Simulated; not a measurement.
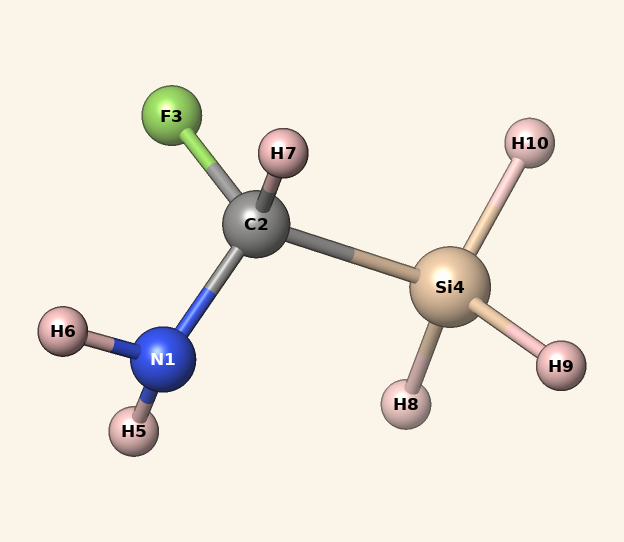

Depth is shown by fading: the farther an atom, the more it takes the colour of the background. Computed geometry: PBE0-D4/def2-TZVP optimisation.

### Find the stereocentres and stereogenic double bonds.

Centres: C2.

### Give the R/S and E/Z labels.

C2: R (priorities Si4 > F3 > N1 > H7).

### Write the isomeric SMILES.

N[C@H](F)[SiH3]

Time and hardware: a run of the PBE0-D4/def2-TZVP relaxation behind this (10 atoms in its input) took 31 s of wall time on 2 threads of Arm Neoverse V1. The host was shared, and the program was a development build.
